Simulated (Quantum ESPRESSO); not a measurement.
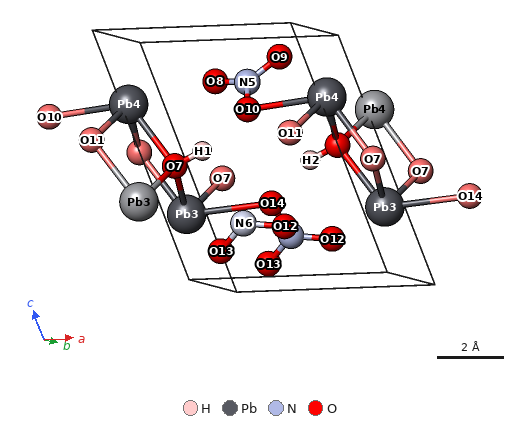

**Figure 1.** The structure (ball-and-stick view of the cell of the calculation, seen at an oblique angle; neighbours outside the cell are drawn fainter; atoms are numbered from 1 in the order of the input).

## Band-structure run, with input and output: PbHNO4 (part 1 of 3)

The run: band-structure run of PbHNO4 (P2₁, 14 atoms in the cell). Method and program: Kohn-Sham DFT of a periodic cell, r2SCAN, SG15 PBE 1.2, no spin polarisation (Quantum ESPRESSO 7.5).

The structure was built on a prototype by a generator; it need not be a known phase.

### Input
```
&CONTROL
  calculation = 'scf'
  prefix = 'pwscf'
  outdir = './tmp'
  pseudo_dir = './pseudo'
  tprnfor = .true.
  tstress = .true.
  disk_io = 'low'
/
&SYSTEM
  ibrav = 0
  celldm(1) = 8
  nat = 14
  ntyp = 4
  ecutwfc = 88
  nbnd = 57
  input_dft = 'r2scan'
  occupations = 'smearing'
  smearing = 'fd'
  degauss = 0.00367493
  nosym = .true.
/
&ELECTRONS
  conv_thr = 1d-08
  electron_maxstep = 120
  mixing_beta = 0.5
/
ATOMIC_SPECIES
H      1.0080 H_ONCV_PBE-1.2.upf
Pb   207.2000 Pb_ONCV_PBE-1.2.upf
N     14.0070 N_ONCV_PBE-1.2.upf
O     15.9990 O_ONCV_PBE-1.2.upf
CELL_PARAMETERS alat
  1.5199374300860   0.0000000000000   0.0020598014758
  0.0000000000000   0.9710570285579   0.0000000000000
 -0.7438056512833  -0.0000000000000   1.8236471263629
ATOMIC_POSITIONS crystal
H      0.2935600000    0.0966200000    0.5119500000
H      0.7064400000    0.5966200000    0.4880500000
Pb     0.9850400000    0.6050500000    0.2926400000
Pb     0.0149600000    0.1050400000    0.7073600000
N      0.5923000000    0.3658700000    0.7929000000
N      0.4077000000    0.8658700000    0.2071000000
O      0.1282400000    0.0919800000    0.4567200000
O      0.4141900000    0.4619000000    0.8056400000
O      0.7804200000    0.4654400000    0.8940100000
O      0.5839600000    0.1626200000    0.6732500000
O      0.8717600000    0.5919800000    0.5432800000
O      0.5858100000    0.9619000000    0.1943600000
O      0.2195800000    0.9654400000    0.1059900000
O      0.4160400000    0.6626200000    0.3267500000
K_POINTS automatic
4 5 3 0 0 0
```

### File bands.in
```
&CONTROL
  calculation = 'bands'
  prefix = 'pwscf'
  outdir = './tmp'
  pseudo_dir = './pseudo'
  disk_io = 'low'
  verbosity = 'high'
/
&SYSTEM
  ibrav = 0
  celldm(1) = 8
  nat = 14
  ntyp = 4
  ecutwfc = 88
  nbnd = 57
  input_dft = 'r2scan'
  occupations = 'smearing'
  smearing = 'fd'
  degauss = 0.00367493
  nosym = .true.
/
&ELECTRONS
  conv_thr = 1d-08
  electron_maxstep = 120
  mixing_beta = 0.5
  diago_full_acc = .true.
  startingwfc = 'random'
/
ATOMIC_SPECIES
H      1.0080 H_ONCV_PBE-1.2.upf
Pb   207.2000 Pb_ONCV_PBE-1.2.upf
N     14.0070 N_ONCV_PBE-1.2.upf
O     15.9990 O_ONCV_PBE-1.2.upf
CELL_PARAMETERS alat
  1.5199374300860   0.0000000000000   0.0020598014758
  0.0000000000000   0.9710570285579   0.0000000000000
 -0.7438056512833  -0.0000000000000   1.8236471263629
ATOMIC_POSITIONS crystal
H      0.2935600000    0.0966200000    0.5119500000
H      0.7064400000    0.5966200000    0.4880500000
Pb     0.9850400000    0.6050500000    0.2926400000
Pb     0.0149600000    0.1050400000    0.7073600000
N      0.5923000000    0.3658700000    0.7929000000
N      0.4077000000    0.8658700000    0.2071000000
O      0.1282400000    0.0919800000    0.4567200000
O      0.4141900000    0.4619000000    0.8056400000
O      0.7804200000    0.4654400000    0.8940100000
O      0.5839600000    0.1626200000    0.6732500000
O      0.8717600000    0.5919800000    0.5432800000
O      0.5858100000    0.9619000000    0.1943600000
O      0.2195800000    0.9654400000    0.1059900000
O      0.4160400000    0.6626200000    0.3267500000
K_POINTS crystal
60
 0.0000000000  0.0000000000  0.0000000000 1
 0.0000000000  0.0000000000  0.1250000000 1
 0.0000000000  0.0000000000  0.2500000000 1
 0.0000000000  0.0000000000  0.3750000000 1
 0.0000000000  0.0000000000  0.5000000000 1
-0.1033289364  0.0000000000  0.5503975618 1
-0.2066578727  0.0000000000  0.6007951235 1
-0.3099868091  0.0000000000  0.6511926853 1
-0.4133157455  0.0000000000  0.7015902471 1
-0.4566578727  0.0000000000  0.6007951235 1
-0.5000000000  0.0000000000  0.5000000000 1
-0.5000000000  0.0555555556  0.5000000000 1
-0.5000000000  0.1111111111  0.5000000000 1
-0.5000000000  0.1666666667  0.5000000000 1
-0.5000000000  0.2222222222  0.5000000000 1
-0.5000000000  0.2777777778  0.5000000000 1
-0.5000000000  0.3333333333  0.5000000000 1
-0.5000000000  0.3888888889  0.5000000000 1
-0.5000000000  0.4444444444  0.5000000000 1
-0.5000000000  0.5000000000  0.5000000000 1
-0.5433421273  0.5000000000  0.3992048765 1
-0.5866842545  0.5000000000  0.2984097529 1
-0.5433421273  0.5000000000  0.1492048765 1
-0.5000000000  0.5000000000  0.0000000000 1
-0.5000000000  0.4500000000  0.0000000000 1
-0.5000000000  0.4000000000  0.0000000000 1
-0.5000000000  0.3500000000  0.0000000000 1
-0.5000000000  0.3000000000  0.0000000000 1
-0.5000000000  0.2500000000  0.0000000000 1
-0.5000000000  0.2000000000  0.0000000000 1
-0.5000000000  0.1500000000  0.0000000000 1
-0.5000000000  0.1000000000  0.0000000000 1
-0.5000000000  0.0500000000  0.0000000000 1
-0.5000000000  0.0000000000  0.0000000000 1
-0.5433421273  0.0000000000  0.1492048765 1
-0.5866842545  0.0000000000  0.2984097529 1
-0.4133157455  0.5000000000  0.7015902471 1
-0.3306525964  0.5000000000  0.6612721977 1
-0.2479894473  0.5000000000  0.6209541482 1
-0.1653262982  0.5000000000  0.5806360988 1
-0.0826631491  0.5000000000  0.5403180494 1
 0.0000000000  0.5000000000  0.5000000000 1
 0.0000000000  0.5000000000  0.4166666667 1
 0.0000000000  0.5000000000  0.3333333333 1
 0.0000000000  0.5000000000  0.2500000000 1
 0.0000000000  0.5000000000  0.1666666667 1
 0.0000000000  0.5000000000  0.0833333333 1
 0.0000000000  0.5000000000  0.0000000000 1
 0.0000000000  0.0000000000  0.5000000000 1
 0.0000000000  0.0454545455  0.5000000000 1
 0.0000000000  0.0909090909  0.5000000000 1
 0.0000000000  0.1363636364  0.5000000000 1
 0.0000000000  0.1818181818  0.5000000000 1
 0.0000000000  0.2272727273  0.5000000000 1
 0.0000000000  0.2727272727  0.5000000000 1
 0.0000000000  0.3181818182  0.5000000000 1
 0.0000000000  0.3636363636  0.5000000000 1
 0.0000000000  0.4090909091  0.5000000000 1
 0.0000000000  0.4545454545  0.5000000000 1
 0.0000000000  0.5000000000  0.5000000000 1
```

Run as:
```bash
OMP_NUM_THREADS=1 mpirun -n 4 pw.x -nk 2 -in pw.in > pw.out
OMP_NUM_THREADS=1 mpirun -n 4 pw.x -nk 4 -in bands.in > bands.out
```

### The program's output
```
This program is part of the open-source Quantum ESPRESSO suite
     for quantum simulation of materials; please cite
         "P. Giannozzi et al., J. Phys.:Condens. Matter 21 395502 (2009);
         "P. Giannozzi et al., J. Phys.:Condens. Matter 29 465901 (2017);
         "P. Giannozzi et al., J. Chem. Phys. 152 154105 (2020);
          URL
     in publications or presentations arising from this work. More details at

     IMPORTANT: XC functional enforced from input :
     Exchange-correlation= R2SCAN
                           (   0   0   0   0   0 497 498)
     Any further DFT definition will be discarded
     Please, verify this is what you really want

     K-points division:     npool     =       2
     Subspace diagonalization in iterative solution of the eigenvalue problem:
     a serial algorithm will be used

     --------------------
     sticks:   dense  smooth     PW     G-vecs:    dense   smooth      PW
     Min        1325    1325    367                76860    76860   11170
     Max        1326    1326    368                76861    76861   11171
     Sum        2651    2651    735               153721   153721   22341

     Using Slab Decomposition

     bravais-lattice index     =            0
     lattice parameter (alat)  =       8.0000  a.u.
     unit-cell volume          =    1378.8633 (a.u.)^3
     number of atoms/cell      =           14
     number of atomic types    =            4
     number of electrons       =        88.00
     number of Kohn-Sham states=           57
     kinetic-energy cutoff     =      88.0000  Ry
     charge density cutoff     =     352.0000  Ry
     scf convergence threshold =      1.0E-08
     mixing beta               =       0.5000
     number of iterations used =            8  plain     mixing
     Exchange-correlation= R2SCAN
                           (   0   0   0   0   0 497 498)

     celldm(1)=   8.000000  celldm(2)=   0.000000  celldm(3)=   0.000000
     celldm(4)=   0.000000  celldm(5)=   0.000000  celldm(6)=   0.000000

     crystal axes: (cart. coord. in units of alat)
               a(1) = (   1.519937   0.000000   0.002060 )
               a(2) = (   0.000000   0.971057   0.000000 )
               a(3) = (  -0.743806  -0.000000   1.823647 )

     reciprocal axes: (cart. coord. in units 2 pi/alat)
               b(1) = (  0.657558 -0.000000  0.268196 )
               b(2) = ( -0.000000  1.029806  0.000000 )
               b(3) = ( -0.000743  0.000000  0.548049 )

     PseudoPot. # 1 for H  read from file:
     H_ONCV_PBE-1.2.upf
     Pseudo is Norm-conserving, Zval =  1.0
     Generated using ONCVPSP code by D. R. Hamann
     Using radial grid of  602 points,  2 beta functions with:
                l(1) =   0
                l(2) =   0

     PseudoPot. # 2 for Pb read from file:
     Pb_ONCV_PBE-1.2.upf
     Pseudo is Norm-conserving, Zval = 14.0
     Generated using ONCVPSP code by D. R. Hamann
     Using radial grid of  602 points,  8 beta functions with:
                l(1) =   0
                l(2) =   0
                l(3) =   1
                l(4) =   1
                l(5) =   2
                l(6) =   2
                l(7) =   3
                l(8) =   3

     PseudoPot. # 3 for N  read from file:
     N_ONCV_PBE-1.2.upf
     Pseudo is Norm-conserving, Zval =  5.0
     Generated using ONCVPSP code by D. R. Hamann
     Using radial grid of  602 points,  4 beta functions with:
                l(1) =   0
                l(2) =   0
                l(3) =   1
                l(4) =   1

     PseudoPot. # 4 for O  read from file:
     O_ONCV_PBE-1.2.upf
     Pseudo is Norm-conserving, Zval =  6.0
     Generated using ONCVPSP code by D. R. Hamann
     Using radial grid of  602 points,  4 beta functions with:
                l(1) =   0
                l(2) =   0
                l(3) =   1
                l(4) =   1

     atomic species   valence    mass     pseudopotential
     H                 1.00     1.00800     H ( 1.00)
     Pb               14.00   207.20000     Pb( 1.00)
     N                 5.00    14.00700     N ( 1.00)
     O                 6.00    15.99900     O ( 1.00)

     No symmetry found

   Cartesian axes

     site n.     atom                  positions (alat units)
         1        H      tau(   1) = (   0.0654015   0.0938235   0.9342208  )
         2        H      tau(   2) = (   0.7107303   0.5793520   0.8914861  )
         3        Pb     tau(   3) = (   1.2795319   0.5875381   0.5357011  )
         4        Pb     tau(   4) = (  -0.5034001   0.1019998   1.2900058  )
         5        N      tau(   5) = (   0.3104954   0.3552806   1.4471898  )
         6        N      tau(   6) = (   0.4656363   0.8408091   0.3785171  )
         7        O      tau(   7) = (  -0.1447941   0.0893178   0.8331603  )
         8        O      tau(   8) = (   0.0303033   0.4485312   1.4700562  )
         9        O      tau(   9) = (   0.5212199   0.4519688   1.6319663  )
        10        O      tau(  10) = (   0.3868155   0.1579133   1.2289733  )
        11        O      tau(  11) = (   0.9209259   0.5748463   0.9925467  )
        12        O      tau(  12) = (   0.7458285   0.9340598   0.3556507  )
        13        O      tau(  13) = (   0.2549119   0.9374973   0.1937407  )
        14        O      tau(  14) = (   0.3893163   0.6434418   0.5967337  )

     number of k points=    31  Fermi-Dirac smearing, width (Ry)=  0.0037
                       cart. coord. in units 2pi/alat
        k(    1) = (   0.0000000   0.0000000   0.0000000), wk =   0.0333333
        k(    2) = (  -0.0002476   0.0000000   0.1826829), wk =   0.0666667
        k(    3) = (   0.0000000   0.2059611   0.0000000), wk =   0.0666667
        k(    4) = (  -0.0002476   0.2059611   0.1826829), wk =   0.0666667
        k(    5) = (   0.0002476   0.2059611  -0.1826829), wk =   0.0666667
        k(    6) = (   0.0000000   0.4119223   0.0000000), wk =   0.0666667
        k(    7) = (  -0.0002476   0.4119223   0.1826829), wk =   0.0666667
        k(    8) = (   0.0002476   0.4119223  -0.1826829), wk =   0.0666667
        k(    9) = (   0.1643896   0.0000000   0.0670491), wk =   0.0666667
        k(   10) = (   0.1641420   0.0000000   0.2497320), wk =   0.0666667
        k(   11) = (   0.1646372   0.0000000  -0.1156338), wk =   0.0666667
        k(   12) = (   0.1643896   0.2059611   0.0670491), wk =   0.0666667
        k(   13) = (   0.1641420   0.2059611   0.2497320), wk =   0.0666667
        k(   14) = (   0.1646372   0.2059611  -0.1156338), wk =   0.0666667
        k(   15) = (   0.1643896   0.4119223   0.0670491), wk =   0.0666667
        k(   16) = (   0.1641420   0.4119223   0.2497320), wk =   0.0666667
        k(   17) = (   0.1646372   0.4119223  -0.1156338), wk =   0.0666667
        k(   18) = (   0.1643896  -0.4119223   0.0670491), wk =   0.0666667
        k(   19) = (   0.1641420  -0.4119223   0.2497320), wk =   0.0666667
        k(   20) = (   0.1646372  -0.4119223  -0.1156338), wk =   0.0666667
        k(   21) = (   0.1643896  -0.2059611   0.0670491), wk =   0.0666667
        k(   22) = (   0.1641420  -0.2059611   0.2497320), wk =   0.0666667
        k(   23) = (   0.1646372  -0.2059611  -0.1156338), wk =   0.0666667
        k(   24) = (  -0.3287792   0.0000000  -0.1340982), wk =   0.0333333
        k(   25) = (  -0.3290268   0.0000000   0.0485847), wk =   0.0666667
        k(   26) = (  -0.3287792   0.2059611  -0.1340982), wk =   0.0666667
        k(   27) = (  -0.3290268   0.2059611   0.0485847), wk =   0.0666667
        k(   28) = (  -0.3285316   0.2059611  -0.3167811), wk =   0.0666667
        k(   29) = (  -0.3287792   0.4119223  -0.1340982), wk =   0.0666667
        k(   30) = (  -0.3290268   0.4119223   0.0485847), wk =   0.0666667
        k(   31) = (  -0.3285316   0.4119223  -0.3167811), wk =   0.0666667

     Dense  grid:   153721 G-vectors     FFT dimensions: (  75,  48,  96)

     WARNING: libxc functional with ID  497 depends
      on external parameters: check the user_guide of
      QE if you need to modify them or to check their
      default values.

     WARNING: libxc functional with ID  498 depends
      on external parameters: check the user_guide of
      QE if you need to modify them or to check their
      default values.

     Initial potential from superposition of free atoms

     starting charge      87.7788, renormalised to      88.0000
     Starting wfcs are random

     Self-consistent Calculation

     iteration #  1     ecut=    88.00 Ry     beta= 0.50
     Davidson diagonalization with overlap
     ethr =  1.00E-02,  avg # of iterations = 12.2

     total energy              =    -520.96633956 Ry
     estimated scf accuracy    <     120.53645025 Ry

     iteration #  2     ecut=    88.00 Ry     beta= 0.50
     Davidson diagonalization with overlap
     ethr =  1.00E-02,  avg # of iterations =  1.4

     total energy              =    -521.49571122 Ry
     estimated scf accuracy    <      24.19016268 Ry

     iteration #  3     ecut=    88.00 Ry     beta= 0.50
     Davidson diagonalization with overlap
     ethr =  1.00E-02,  avg # of iterations =  1.0

     total energy              =    -521.55047719 Ry
     estimated scf accuracy    <       6.19332348 Ry

     iteration #  4     ecut=    88.00 Ry     beta= 0.50
     Davidson diagonalization with overlap
     ethr =  7.04E-03,  avg # of iterations =  1.0

     total energy              =    -521.75382437 Ry
     estimated scf accuracy    <       0.32194606 Ry

     iteration #  5     ecut=    88.00 Ry     beta= 0.50
     Davidson diagonalization with overlap
     ethr =  3.66E-04,  avg # of iterations =  3.4

     total energy              =    -521.78568527 Ry
     estimated scf accuracy    <       0.03851073 Ry

     iteration #  6     ecut=    88.00 Ry     beta= 0.50
     Davidson diagonalization with overlap
     ethr =  4.38E-05,  avg # of iterations =  8.8

     total energy              =    -521.78798901 Ry
     estimated scf accuracy    <       0.00342160 Ry

     iteration #  7     ecut=    88.00 Ry     beta= 0.50
     Davidson diagonalization with overlap
     ethr =  3.89E-06,  avg # of iterations =  7.1

     total energy              =    -521.78822477 Ry
     estimated scf accuracy    <       0.00320141 Ry

     iteration #  8     ecut=    88.00 Ry     beta= 0.50
     Davidson diagonalization with overlap
     ethr =  3.64E-06,  avg # of iterations =  1.0

     total energy              =    -521.78828516 Ry
     estimated scf accuracy    <       0.00013733 Ry

     iteration #  9     ecut=    88.00 Ry     beta= 0.50
     Davidson diagonalization with overlap
     ethr =  1.56E-07,  avg # of iterations =  2.0

     total energy              =    -521.78829176 Ry
     estimated scf accuracy    <       0.00012298 Ry

     iteration # 10     ecut=    88.00 Ry     beta= 0.50
     Davidson diagonalization with overlap
     ethr =  1.40E-07,  avg # of iterations =  1.0

     total energy              =    -521.78829496 Ry
     estimated scf accuracy    <       0.00000926 Ry

     iteration # 11     ecut=    88.00 Ry     beta= 0.50
     Davidson diagonalization with overlap
     ethr =  1.05E-08,  avg # of iterations =  2.1

     total energy              =    -521.78829551 Ry
     estimated scf accuracy    <       0.00000170 Ry

     iteration # 12     ecut=    88.00 Ry     beta= 0.50
     Davidson diagonalization with overlap
     ethr =  1.93E-09,  avg # of iterations =  2.6

     total energy              =    -521.78829566 Ry
     estimated scf accuracy    <       0.00000019 Ry

     iteration # 13     ecut=    88.00 Ry     beta= 0.50
     Davidson diagonalization with overlap
     ethr =  2.14E-10,  avg # of iterations =  3.6

     total energy              =    -521.78829569 Ry
     estimated scf accuracy    <       0.00000004 Ry

     iteration # 14     ecut=    88.00 Ry     beta= 0.50
     Davidson diagonalization with overlap
     ethr =  4.14E-11,  avg # of iterations =  1.6

     End of self-consistent calculation

          k = 0.0000 0.0000 0.0000 ( 19223 PWs)   bands (ev):

   -24.0994 -24.0860 -18.5192 -18.5092 -18.2098 -18.1632 -16.3852 -16.1082
   -12.0496 -12.0325 -12.0279 -12.0225 -11.9976 -11.9879 -11.9869 -11.9674
   -11.9155 -11.7678  -7.5969  -7.3991  -5.2302  -4.9195  -4.7875  -4.7443
    -4.6149  -4.5700  -3.8188  -3.7576  -1.8876  -1.0279  -0.3129   0.1737
     0.5013   0.8303   0.9551   0.9969   1.0657   1.1778   1.1872   1.3479
     1.5062   2.4622   2.5331   2.5455   6.5361   6.7520   7.6212   7.8579
     8.9466   9.1954   9.3973  10.0142  10.2654  11.8759  12.2146  12.9453
    13.7531

          k =-0.0002 0.0000 0.1827 ( 19257 PWs)   bands (ev):

   -24.0965 -24.0890 -18.5202 -18.5083 -18.2026 -18.1709 -16.3843 -16.1081
   -12.0509 -12.0321 -12.0272 -12.0226 -11.9972 -11.9898 -11.9843 -11.9677
   -11.9157 -11.7678  -7.6154  -7.3996  -5.2384  -4.8800  -4.8067  -4.7420
    -4.6019  -4.5450  -3.8172  -3.7206  -1.9190  -1.2007  -0.2726   0.1873
     0.4371   0.8136   0.8875   1.1012   1.1245   1.2212   1.2525   1.3750
     1.5108   2.3419   2.4635   2.6716   6.6411   6.7628   7.5880   7.7297
     8.5430   9.1944   9.5853  10.2741  10.5612  11.6063  12.5104  12.8640
    13.6398

          k = 0.0000 0.2060 0.0000 ( 19249 PWs)   bands (ev):

   -24.0921 -24.0813 -18.5158 -18.5077 -18.2150 -18.1774 -16.3514 -16.1275
   -12.0385 -12.0380 -12.0261 -11.9970 -11.9943 -11.9938 -11.9666 -11.9566
   -11.9028 -11.7608  -7.5623  -7.3936  -5.1682  -4.9133  -4.8546  -4.8180
    -4.6225  -4.6069  -3.8595  -3.7621  -2.2079  -1.3695  -0.2958   0.3613
     0.5425   0.8178   0.8592   0.9631   1.1620   1.1690   1.3303   1.3330
     1.7788   2.3571   2.5237   2.5476   6.5667   6.6407   8.0038   8.1960
     8.5129   8.9294   9.2412   9.4772  10.6217  12.0980  12.6726  13.1069
    13.5938

          k =-0.0002 0.2060 0.1827 ( 19216 PWs)   bands (ev):

   -24.0897 -24.0836 -18.5166 -18.5070 -18.2092 -18.1836 -16.3508 -16.1276
   -12.0391 -12.0386 -12.0258 -11.9964 -11.9932 -11.9920 -11.9689 -11.9561
   -11.9027 -11.7611  -7.5731  -7.3954  -5.1732  -4.8989  -4.8858  -4.7997
    -4.6118  -4.5779  -3.8433  -3.7571  -2.2176  -1.4591  -0.2519   0.3177
     0.5641   0.7623   0.8272   1.0114   1.1175   1.1891   1.2634   1.4737
     1.8484   2.2427   2.4955   2.6569   6.5995   6.6836   8.0159   8.1206
     8.4160   8.6281   9.4892   9.5440  10.9365  11.8594  12.8140  13.0629
    13.4612

          k = 0.0002 0.2060-0.1827 ( 19216 PWs)   bands (ev):
```

Run time: the r2SCAN band structure behind this (14 atoms in its input) needed 1.9 h (wall time) on 4 MPI ranks of Intel Xeon at 2.5 GHz (Skylake/Cascade Lake). The host was shared, so the time is rough.
